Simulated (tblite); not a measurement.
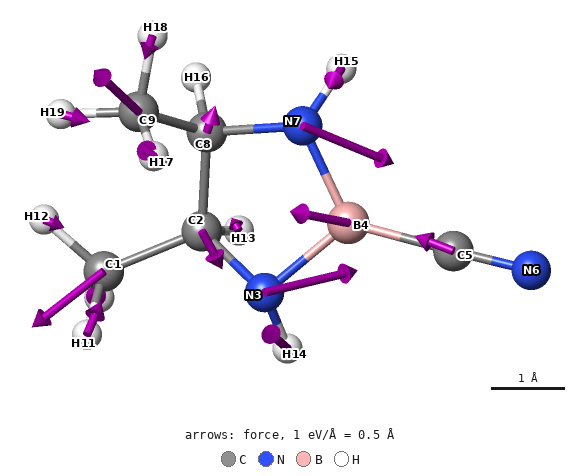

Starting geometry of C5H10BN3 with the computed forces as purple arrows. Style: ball-and-stick. Shown at a tilt.

These are results of GFN2-xTB geometry optimisation, gas phase in tblite 0.8.0, not measurements. 

Question: What follows when this structure is relaxed?

Answer: It isn't relaxed: the largest force vector, on an N atom, is 3.35 eV/Å. The final displacements have little in common with the starting forces (cosine between the two patterns 0.27). An H atom moves most after the best rigid fit: 0.98 Å. By element the largest moves are H 0.98 Å, N 0.76 Å, C 0.27 Å, B 0.12 Å. Some distances before and after: B–N 1.523 → 1.400 Å, B–N 1.491 → 1.401 Å, C–C 1.490 → 1.559 Å, H–N 1.058 → 1.004 Å. Among the angles between lasting bonds that change: B–N–H 108.3° → 130.4°, B–N–H 116.2° → 130.0°, C–N–H 104.3° → 117.4°. Among other motions, torsion angles change about C–C by about 50°, C–C by about 25°. The energy falls by 146.2 kJ/mol in 126 geometry steps.

The GFN2-xTB geometry optimisation behind this (19 atoms in its input) needed 1.5 s on one thread of Arm Neoverse N1, with a peak memory of 0.18 GiB. The host was shared, so the time is rough.
